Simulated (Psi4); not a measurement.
**BClF2 (chlorodifluoroborane): TPSSh/6-31G(d) (density fitting, Cartesian functions, sweep point 4)**

Aim: energy and gradient of BClF2 (chlorodifluoroborane). 

The calculation is run with Psi4 1.11.

### Step 1. The system as given

BClF2 has 4 atoms, charge 0, and is taken as a singlet. SMILES: `FB(F)Cl`. Geometry: relaxed at PBE0-D4/def2-TZVP.

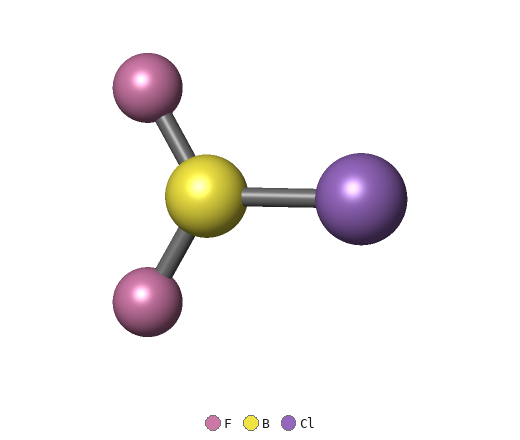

The structure, seen from a chosen angle (fluorine pink, boron yellow, chlorine purple).

### Step 2. Energy and forces at TPSSh/6-31G(d) (density fitting, Cartesian functions, sweep point 4)

Contents of bclf2.py:

```python
import psi4

psi4.set_memory(1600000000)
psi4.set_num_threads(1)
psi4.core.set_output_file('output.dat', False)

m = psi4.geometry("""
0 1
F     -0.173700    -1.254300    -0.546300
B     -0.067100    -0.041300    -0.062000
F     -1.011600     0.830100    -0.317700
Cl     1.307900     0.405300     0.905700
symmetry c1
""")

options = {'basis': '6-31G*', 'scf_type': 'df', 'guess': 'huckel'}
psi4.set_options(options)

e_tot, wfn = psi4.gradient('tpssh', return_wfn=True)
print('gradient / Eh bohr^-1')
print(e_tot.np.round(6))
print(f'energy = {wfn.energy():.10f} Eh')
```

On the command line:

```bash
$ python bclf2.py
```

output.dat:

```text
gradient() will perform analytic gradient computation.

   => Loading Basis Set <=

    Name: 6-31G*
    Role: ORBITAL
    Keyword: BASIS

         ---------------------------------------------------------
                                   SCF
                              RKS Reference
                        1 Threads,   1525 MiB Core
         ---------------------------------------------------------

  ==> Geometry <==

    Molecular point group: c1
    Full point group: C1

    Geometry (in Angstrom), charge = 0, multiplicity = 1:

[... 141 lines left out ...]
                           Total Energy        Delta E     RMS |[F,P]|
[... 4 lines left out ...]
   @DF-RKS iter   4:  -684.87461834493593   -1.19072e-01   2.30961e-03 DIIS/ADIIS
[... 3 lines left out ...]
   @DF-RKS iter   8:  -684.88144818219280   -8.19387e-07   2.67729e-06 DIIS
[... 3 lines left out ...]
  Energy and wave function converged.
[... 38 lines left out ...]
    One-Electron Energy =               -1229.8764935238241378
[... 3 lines left out ...]
    VV10 Nonlocal Energy =                  0.0000000000000000
[... 17 lines left out ...]
 Dipole Z            :         -0.7379247            0.6969061           -0.0410186
[... 84 lines left out ...]
    1.0000   Tao, Perdew, Staroverov & Scuseria

   => LibXC Density Thresholds  <==

    XC_HYB_MGGA_XC_TPSSH:  1.00E-15

   => Molecular Quadrature <=

    Radial Scheme          =       TREUTLER
    Pruning Scheme         =           NONE
    Nuclear Scheme         =       TREUTLER

    Blocking Scheme        =         OCTREE
    BS radius alpha        =              1
    Pruning alpha          =              1
    Radial Points          =             75
    Spherical Points       =            302
    Total Points           =          85076
    Total Blocks           =            708
    Max Points             =            256
    Max Functions          =             63
    Weights Tolerance      =       1.00E-15

  -Total Gradient:
     Atom            X                  Y                   Z
    ------   -----------------  -----------------  -----------------
       1        0.000377970791     0.009062361295     0.003364949578
       2       -0.001553021011    -0.000367078697    -0.001030666328
       3        0.006846668065    -0.006854030849     0.001661061565
       4       -0.005341534210    -0.001734605875    -0.003763556963

	total time  =          1 seconds =       0.02 minutes
```

The script printed:

```text
gradient / Eh bohr^-1
[[ 0.000378  0.009062  0.003365]
 [-0.001553 -0.000367 -0.001031]
 [ 0.006847 -0.006854  0.001661]
 [-0.005342 -0.001735 -0.003764]]
energy = -684.8814481935 Eh
```

Wall time 4.5 s (1 thread of AMD EPYC 9R45 (Zen 5), shared host); peak memory 0.55 GiB.

### Step 3. Results

At TPSSh/6-31G* (density fitting, Cartesian functions, sweep point 4):

```
                quantity          value
            total energy  -684.88145 Eh
           dipole moment         0.19 D
             HOMO energy       -8.90 eV
             LUMO energy       -0.29 eV
           HOMO–LUMO gap        8.61 eV
largest force on an atom     0.505 eV/Å
```

What this shows: The largest force is 0.51 eV/Å: the shape isn't a stationary point for this species at this level.
